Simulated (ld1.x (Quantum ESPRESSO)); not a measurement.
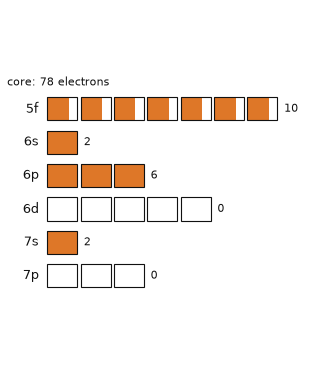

The valence shells of the reference configuration: a box for each of the 2l + 1 orbitals, shaded by the share of the shell that is filled, with the electron count at the right.

# Cf: pseudopotential generation (part 1 of 2)

Californium (Cf, Z = 98), core [Xe] 4f14 5d10, reference valence 5f10 6s2 6p6 6d0 7s2 7p0, valence charge 20. Computed at this level: ultrasoft potential, LDA (PZ), non-relativistic, made with ld1.x (Quantum ESPRESSO) 7.5.

**The program's output**
```
     Program LD1 v.7.5
     --------------------------- All-electron run ----------------------------

     Cf

     atomic number is 98.00
     dft =PZ   lsd =0 sic =0 latt =0  beta=0.20 tr2=1.0E-14
     Exchange-correlation= PZ
                           (   1   1   0   0   0   0   0)
     mesh =1297 r(mesh) = 100.99111 a.u. xmin = -7.00 dx = 0.01250
     1 Ry =  13.60569312 eV

     n l     nl                  e(Ry)          e(Ha)          e(eV)
     1 0     1S 1( 2.00)     -8414.1931     -4207.0965   -114480.9286
     2 0     2S 1( 2.00)     -1478.1597      -739.0799    -20111.3874
     2 1     2P 1( 6.00)     -1433.5806      -716.7903    -19504.8579
     3 0     3S 1( 2.00)      -379.9759      -189.9880     -5169.8358
     3 1     3P 1( 6.00)      -357.7833      -178.8916     -4867.8896
     4 0     4S 1( 2.00)       -98.6531       -49.3266     -1342.2441
     4 1     4P 1( 6.00)       -88.1695       -44.0847     -1199.6068
     3 2     3D 1(10.00)      -316.1817      -158.0909     -4301.8714
     5 0     5S 1( 2.00)       -21.3389       -10.6694      -290.3300
     5 1     5P 1( 6.00)       -17.1084        -8.5542      -232.7710
     4 2     4D 1(10.00)       -68.5181       -34.2590      -932.2360
     6 0     6S 1( 2.00)        -2.7994        -1.3997       -38.0882
     5 2     5D 1(10.00)        -9.6151        -4.8076      -130.8203
     4 3     4F 1(14.00)       -41.0743       -20.5372      -558.8445
     6 1     6P 1( 6.00)        -1.6604        -0.8302       -22.5902
     5 3     5F 1(10.00)        -0.9029        -0.4514       -12.2842
     6 2     6D 1( 0.00)        -0.1919        -0.0959        -2.6103
     7 0     7S 1( 2.00)        -0.2518        -0.1259        -3.4259
     7 1     7P 1( 0.00)        -0.1018        -0.0509        -1.3852

     final scf error:  6.2E-15 reached in  65 iterations

     Etot =  -59622.488760 Ry,  -29811.244380 Ha, -811205.285294 eV

     Ekin =   59607.031431 Ry,   29803.515716 Ha,  810994.977623 eV
     Encl = -141509.224515 Ry,  -70754.612257 Ha,-1925331.082822 eV
     Eh   =   23224.490841 Ry,   11612.245421 Ha,  315985.295327 eV
     Exc  =    -944.786517 Ry,    -472.393259 Ha,  -12854.475422 eV

     normalization and overlap integrals

     s(1S/1S) =  1.000000  <r> =   0.0154  <r2> =    0.0003  r(max) =   0.0102
     s(2S/2S) =  1.000000  <r> =   0.0644  <r2> =    0.0049  r(max) =   0.0552
     s(2P/2P) =  1.000000  <r> =   0.0543  <r2> =    0.0036  r(max) =   0.0430
     s(3S/3S) =  1.000000  <r> =   0.1596  <r2> =    0.0290  r(max) =   0.1499
     s(3P/3P) =  1.000000  <r> =   0.1511  <r2> =    0.0264  r(max) =   0.1391
     s(4S/4S) =  1.000000  <r> =   0.3369  <r2> =    0.1275  r(max) =   0.3214
     s(4P/4P) =  1.000000  <r> =   0.3352  <r2> =    0.1271  r(max) =   0.3174
     s(3D/3D) =  1.000000  <r> =   0.1305  <r2> =    0.0198  r(max) =   0.1083
     s(5S/5S) =  1.000000  <r> =   0.6830  <r2> =    0.5208  r(max) =   0.6473
     s(5P/5P) =  1.000000  <r> =   0.7081  <r2> =    0.5623  r(max) =   0.6637
     s(4D/4D) =  1.000000  <r> =   0.3289  <r2> =    0.1240  r(max) =   0.3058
     s(6S/6S) =  1.000000  <r> =   1.5619  <r2> =    2.7304  r(max) =   1.4050
     s(5D/5D) =  1.000000  <r> =   0.7759  <r2> =    0.6833  r(max) =   0.7065
     s(4F/4F) =  1.000000  <r> =   0.3111  <r2> =    0.1122  r(max) =   0.2535
     s(6P/6P) =  1.000000  <r> =   1.7755  <r2> =    3.5621  r(max) =   1.5528
     s(5F/5F) =  1.000000  <r> =   1.0872  <r2> =    1.4405  r(max) =   0.8311
     s(6D/6D) =  1.000000  <r> =   3.1345  <r2> =   12.0083  r(max) =   2.2035
     s(7S/7S) =  1.000000  <r> =   4.6109  <r2> =   24.0442  r(max) =   3.9159
     s(7P/7P) =  1.000000  <r> =   6.0668  <r2> =   41.9553  r(max) =   5.0913

     ------------------------ End of All-electron run ------------------------

     --------------------- Generating US pseudopotential ---------------------

      Generating local potential from pseudized AE potential:
      Matching radius rcloc =   3.0500
      Enforcing V''(0)=0 (lloc=-2)

      Local pseudo, rcloc= 3.050 Estimated cut-off energy=     3.55 Ry

      Computing core charge for nlcc:

       r > 0.91 : true rho core
       r < 0.91 : rho core = a sin(br)/r    a=  45.12  b=   2.88

      Integrated core pseudo-charge :  19.23

      Wfc   6S  rcut= 1.994  Using Troullier-Martins method
      Wfc-us  6S rcutus= 2.259  Estimated cut-off energy=    10.56 Ry

      Wfc   7S  rcut= 1.994  Using Troullier-Martins method
      Wfc-us  7S rcutus= 2.259  Estimated cut-off energy=    20.41 Ry

      Wfc   6P  rcut= 2.829  Using Troullier-Martins method
      Wfc-us  6P rcutus= 3.287  Estimated cut-off energy=     8.15 Ry

      Wfc   7P  rcut= 2.829  Using Troullier-Martins method
      Wfc-us  7P rcutus= 3.287  Estimated cut-off energy=    15.26 Ry

      Wfc   6D  rcut= 2.259  Using Troullier-Martins method
      Wfc-us  6D rcutus= 2.829  Estimated cut-off energy=    14.17 Ry

      Wfc   6D  rcut= 2.259  Using Troullier-Martins method
      Wfc-us  6D rcutus= 2.829  Estimated cut-off energy=    17.15 Ry

      Wfc   5F  rcut= 0.896  Using Troullier-Martins method
      Wfc-us  5F rcutus= 0.990  Estimated cut-off energy=   157.93 Ry

      Wfc   5F  rcut= 0.896  Using Troullier-Martins method
      Wfc-us  5F rcutus= 0.990  Estimated cut-off energy=   158.91 Ry

     ------------------- End of pseudopotential generation -------------------

     --------------------------- All-electron run ----------------------------

     Cf

     atomic number is 98.00
     dft =PZ   lsd =0 sic =0 latt =0  beta=0.20 tr2=1.0E-14
     Exchange-correlation= PZ
                           (   1   1   0   0   0   0   0)
     mesh =1297 r(mesh) = 100.99111 a.u. xmin = -7.00 dx = 0.01250
     1 Ry =  13.60569312 eV

     n l     nl                  e(Ry)          e(Ha)          e(eV)
     1 0     1S 1( 2.00)     -8414.1931     -4207.0965   -114480.9286
     2 0     2S 1( 2.00)     -1478.1597      -739.0799    -20111.3874
     2 1     2P 1( 6.00)     -1433.5806      -716.7903    -19504.8579
     3 0     3S 1( 2.00)      -379.9759      -189.9880     -5169.8358
     3 1     3P 1( 6.00)      -357.7833      -178.8916     -4867.8896
     4 0     4S 1( 2.00)       -98.6531       -49.3266     -1342.2441
     4 1     4P 1( 6.00)       -88.1695       -44.0847     -1199.6068
     3 2     3D 1(10.00)      -316.1817      -158.0909     -4301.8714
     5 0     5S 1( 2.00)       -21.3389       -10.6694      -290.3300
     5 1     5P 1( 6.00)       -17.1084        -8.5542      -232.7710
     4 2     4D 1(10.00)       -68.5181       -34.2590      -932.2360
     6 0     6S 1( 2.00)        -2.7994        -1.3997       -38.0882
     5 2     5D 1(10.00)        -9.6151        -4.8076      -130.8203
     4 3     4F 1(14.00)       -41.0743       -20.5372      -558.8445
     6 1     6P 1( 6.00)        -1.6604        -0.8302       -22.5902
     5 3     5F 1(10.00)        -0.9029        -0.4514       -12.2842
     6 2     6D 1( 0.00)        -0.1919        -0.0959        -2.6103
     7 0     7S 1( 2.00)        -0.2518        -0.1259        -3.4259
     7 1     7P 1( 0.00)        -0.1018        -0.0509        -1.3852

     final scf error:  6.2E-15 reached in  65 iterations

     Etot =  -59622.488760 Ry,  -29811.244380 Ha, -811205.285294 eV

     Ekin =   59607.031431 Ry,   29803.515716 Ha,  810994.977623 eV
     Encl = -141509.224515 Ry,  -70754.612257 Ha,-1925331.082822 eV
     Eh   =   23224.490841 Ry,   11612.245421 Ha,  315985.295327 eV
     Exc  =    -944.786517 Ry,    -472.393259 Ha,  -12854.475422 eV

     normalization and overlap integrals

     s(1S/1S) =  1.000000  <r> =   0.0154  <r2> =    0.0003  r(max) =   0.0102
     s(2S/2S) =  1.000000  <r> =   0.0644  <r2> =    0.0049  r(max) =   0.0552
     s(2P/2P) =  1.000000  <r> =   0.0543  <r2> =    0.0036  r(max) =   0.0430
     s(3S/3S) =  1.000000  <r> =   0.1596  <r2> =    0.0290  r(max) =   0.1499
     s(3P/3P) =  1.000000  <r> =   0.1511  <r2> =    0.0264  r(max) =   0.1391
     s(4S/4S) =  1.000000  <r> =   0.3369  <r2> =    0.1275  r(max) =   0.3214
     s(4P/4P) =  1.000000  <r> =   0.3352  <r2> =    0.1271  r(max) =   0.3174
     s(3D/3D) =  1.000000  <r> =   0.1305  <r2> =    0.0198  r(max) =   0.1083
     s(5S/5S) =  1.000000  <r> =   0.6830  <r2> =    0.5208  r(max) =   0.6473
     s(5P/5P) =  1.000000  <r> =   0.7081  <r2> =    0.5623  r(max) =   0.6637
     s(4D/4D) =  1.000000  <r> =   0.3289  <r2> =    0.1240  r(max) =   0.3058
     s(6S/6S) =  1.000000  <r> =   1.5619  <r2> =    2.7304  r(max) =   1.4050
     s(5D/5D) =  1.000000  <r> =   0.7759  <r2> =    0.6833  r(max) =   0.7065
     s(4F/4F) =  1.000000  <r> =   0.3111  <r2> =    0.1122  r(max) =   0.2535
     s(6P/6P) =  1.000000  <r> =   1.7755  <r2> =    3.5621  r(max) =   1.5528
     s(5F/5F) =  1.000000  <r> =   1.0872  <r2> =    1.4405  r(max) =   0.8311
     s(6D/6D) =  1.000000  <r> =   3.1345  <r2> =   12.0083  r(max) =   2.2035
     s(7S/7S) =  1.000000  <r> =   4.6109  <r2> =   24.0442  r(max) =   3.9159
     s(7P/7P) =  1.000000  <r> =   6.0668  <r2> =   41.9553  r(max) =   5.0913

     ------------------------ End of All-electron run ------------------------

     Computing logarithmic derivative in   3.61034

       Warning: n=4, l=3 expected 0 nodes, found 1
       Setting wfc to zero for this iteration
       (This warning will only be printed once per wavefunction)

       Warning: n=1, l=0 expected 0 nodes, found 1
       Setting wfc to zero for this iteration
       (This warning will only be printed once per wavefunction)

       Warning: n=2, l=1 expected 0 nodes, found 1
       Setting wfc to zero for this iteration
       (This warning will only be printed once per wavefunction)

     Computing logarithmic derivative in   3.61034
     Computing the partial wave expansion
     R is outside the sphere for l=    0 j= 0.00
     R is outside the sphere for l=    0 j= 0.00
     R is outside the sphere for l=    1 j= 0.00
     R is outside the sphere for l=    1 j= 0.00
     R is outside the sphere for l=    2 j= 0.00
     R is outside the sphere for l=    2 j= 0.00
     R is outside the sphere for l=    3 j= 0.00
     R is outside the sphere for l=    3 j= 0.00

     ---------------------- Testing the pseudopotential ----------------------

     Cf

     atomic number is 98.00   valence charge is 20.00
     dft =PZ   lsd =0 sic =0 latt =0  beta=0.20 tr2=1.0E-14
     mesh =1297 r(mesh) = 100.99111 xmin = -7.00 dx = 0.01250

     n l     nl             e AE (Ry)        e PS (Ry)    De AE-PS (Ry)
     4 3     5F   1(10.00)       -0.90287       -1.00973        0.10685  !
     1 0     6S   1( 2.00)       -2.79943       -2.88728        0.08785  !
     2 1     6P   1( 6.00)       -1.66035       -1.74355        0.08320  !
     3 2     6D   1( 0.00)       -0.19185       -0.24941        0.05756  !
     2 0     7S   1( 2.00)       -0.25180       -0.23324       -0.01856  !
     3 1     7P   1( 0.00)       -0.10181       -0.08904       -0.01277  !

     eps = 8.2E-15  iter = 21

     Etot =  -59622.488760 Ry,  -29811.244380 Ha, -811205.285294 eV
     Etotps =  -303.049431 Ry,    -151.524716 Ha,   -4123.197563 eV

     Ekin =     188.226028 Ry,      94.113014 Ha,    2560.945576 eV
     Encl =    -467.609915 Ry,    -233.804957 Ha,   -6362.157001 eV
     Ehrt =     233.087293 Ry,     116.543647 Ha,    3171.314186 eV
     Ecxc =     -83.521280 Ry,     -41.760640 Ha,   -1136.364908 eV
     (Ecc =     -47.568534 Ry,     -23.784267 Ha,    -647.202869 eV)
     Epseu=    -173.231558 Ry,     -86.615779 Ha,   -2356.935415 eV

     ---------------------- End of pseudopotential test ----------------------
```

**Output of the test run (extracts)**
```
     ---------------------- Testing the pseudopotential ----------------------

     Cf

     atomic number is 98.00   valence charge is 20.00
     dft =PZ   lsd =0 sic =0 latt =0  beta=0.20 tr2=1.0E-14
     mesh =1297 r(mesh) = 100.99111 xmin = -7.00 dx = 0.01250

     n l     nl             e AE (Ry)        e PS (Ry)    De AE-PS (Ry)
     4 3     5F   1(10.00)       -0.90287       -1.00973        0.10685  !
     1 0     6S   1( 2.00)       -2.79943       -2.88728        0.08785  !
     2 1     6P   1( 6.00)       -1.66035       -1.74355        0.08320  !
     3 2     6D   1( 0.00)       -0.19185       -0.24941        0.05756  !
     2 0     7S   1( 2.00)       -0.25180       -0.23324       -0.01856  !
     3 1     7P   1( 0.00)       -0.10181       -0.08904       -0.01277  !

     eps = 8.8E-15  iter = 21

     Etot =  -59622.488764 Ry,  -29811.244382 Ha, -811205.285359 eV
     Etotps =  -303.049431 Ry,    -151.524716 Ha,   -4123.197563 eV

     Ekin =     188.226028 Ry,      94.113014 Ha,    2560.945579 eV
     Encl =    -467.609915 Ry,    -233.804957 Ha,   -6362.157002 eV
     Ehrt =     233.087294 Ry,     116.543647 Ha,    3171.314187 eV
     Ecxc =     -83.521280 Ry,     -41.760640 Ha,   -1136.364909 eV
     (Ecc =     -47.568534 Ry,     -23.784267 Ha,    -647.202869 eV)
     Epseu=    -173.231558 Ry,     -86.615779 Ha,   -2356.935419 eV

     ---------------------- End of pseudopotential test ----------------------

     ---------------------- Testing the pseudopotential ----------------------

     Cf

     atomic number is 98.00   valence charge is 20.00
     dft =PZ   lsd =0 sic =0 latt =0  beta=0.20 tr2=1.0E-14
     mesh =1297 r(mesh) = 100.99111 xmin = -7.00 dx = 0.01250

     n l     nl             e AE (Ry)        e PS (Ry)    De AE-PS (Ry)
     4 3     5F   1(10.00)       -1.33689       -1.41133        0.07444  !
     1 0     6S   1( 2.00)       -3.23265       -3.28676        0.05411  !
     2 1     6P   1( 6.00)       -2.09117       -2.14117        0.05001  !
     3 2     6D   1( 0.00)       -0.58724       -0.62195        0.03472  !
     2 0     7S   1( 1.00)       -0.58855       -0.53893       -0.04962  !
     3 1     7P   1( 0.00)       -0.39519       -0.34550       -0.04968  !

     eps = 2.9E-15  iter = 20

     Etot =  -59622.071942 Ry,  -29811.035971 Ha, -811199.614207 eV
     Etotps =  -302.665861 Ry,    -151.332931 Ha,   -4117.978825 eV
     dEtot_ae =       0.416822 Ry
     dEtot_ps =       0.383570 Ry,   Delta E=       0.033252 Ry

     Ekin =     188.062395 Ry,      94.031197 Ha,    2558.719229 eV
     Encl =    -459.600263 Ry,    -229.800131 Ha,   -6253.180131 eV
     Ehrt =     225.354396 Ry,     112.677198 Ha,    3066.102760 eV
     Ecxc =     -83.254853 Ry,     -41.627427 Ha,   -1132.739987 eV
     (Ecc =     -47.568534 Ry,     -23.784267 Ha,    -647.202869 eV)
     Epseu=    -173.227536 Ry,     -86.613768 Ha,   -2356.880696 eV

     ---------------------- End of pseudopotential test ----------------------

     ---------------------- Testing the pseudopotential ----------------------

     Cf

     atomic number is 98.00   valence charge is 20.00
     dft =PZ   lsd =0 sic =0 latt =0  beta=0.20 tr2=1.0E-14
     mesh =1297 r(mesh) = 100.99111 xmin = -7.00 dx = 0.01250

     n l     nl             e AE (Ry)        e PS (Ry)    De AE-PS (Ry)
     4 3     5F   1(10.00)       -1.84236       -1.87426        0.03190  !
     1 0     6S   1( 2.00)       -3.73659       -3.74747        0.01087  !
     2 1     6P   1( 6.00)       -2.59025       -2.59825        0.00801  !
     3 2     6D   1( 0.00)       -1.03280       -1.03560        0.00280
     2 0     7S   1( 0.00)       -0.92531       -0.81967       -0.10564  !
     3 1     7P   1( 0.00)       -0.67764       -0.55690       -0.12074  !

     eps = 4.2E-16  iter =  9

     Etot =  -59621.307602 Ry,  -29810.653801 Ha, -811189.214825 eV
     Etotps =  -301.973007 Ry,    -150.986504 Ha,   -4108.552070 eV
     dEtot_ae =       1.181162 Ry
     dEtot_ps =       1.076424 Ry,   Delta E=       0.104739 Ry

     Ekin =     187.793643 Ry,      93.896822 Ha,    2555.062678 eV
     Encl =    -450.351893 Ry,    -225.175947 Ha,   -6127.349657 eV
     Ehrt =     216.834495 Ry,     108.417248 Ha,    2950.183600 eV
     Ecxc =     -83.001565 Ry,     -41.500783 Ha,   -1129.293827 eV
     (Ecc =     -47.568534 Ry,     -23.784267 Ha,    -647.202869 eV)
     Epseu=    -173.247687 Ry,     -86.623844 Ha,   -2357.154864 eV

     ---------------------- End of pseudopotential test ----------------------
```

(Continued in part 2.) Outcome of the run: generated; the Bessel test doesn't meet the 6p level; the pseudo-atom misses its reference levels by up to 1.45 eV (5f); ld1.x warns of wrong node counts.

Cost: the run behind this needed 1.6 s on one thread (processor not recorded).
